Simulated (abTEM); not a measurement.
# Intensity of 200 against tilt in Li₃TiCl₆

Li₃TiCl₆ in the cubic space group Fm3̄m, a = 9.753 Å. A beam of 200 keV electrons is tilted in steps through the Bragg condition of 200 (1.0 on the axis, a tilt of 2.57 mrad), in a multislice simulation (abTEM) with the atoms at rest. It is also turned 37 mrad off the zone axis [001], so that at the Bragg condition 76 % or more of the intensity stays in the row of reflections through the direct beam and 200.

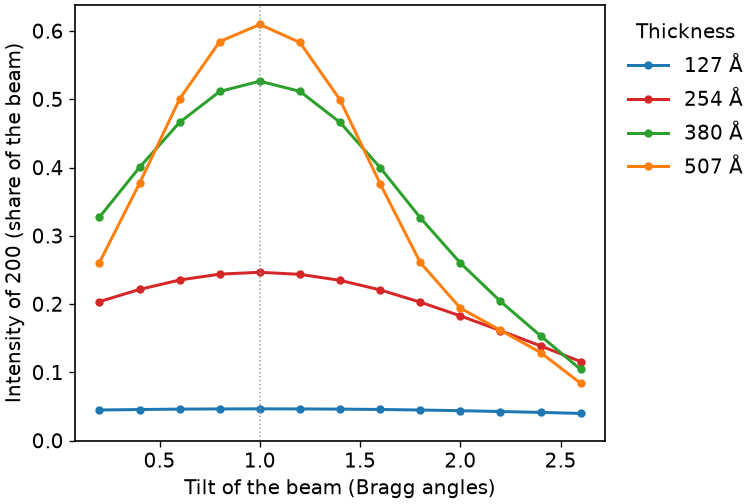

Behind 127 Å the curve is nearly flat, at about 4.7 %. Behind 507 Å the highest value shown is 61 %, at the Bragg condition. The potential includes the change by bonding. With free atoms alone the curve for 507 Å would differ by up to 3 % of its highest value; such differences let electron diffraction measure bonding. The structure is taken as given: this run doesn't tell whether it is the form that the compound takes at room conditions.

Measured cost: 54 s on 1 thread of Arm Neoverse V2, shared host (abTEM, rocking curves, Li3TiCl6).
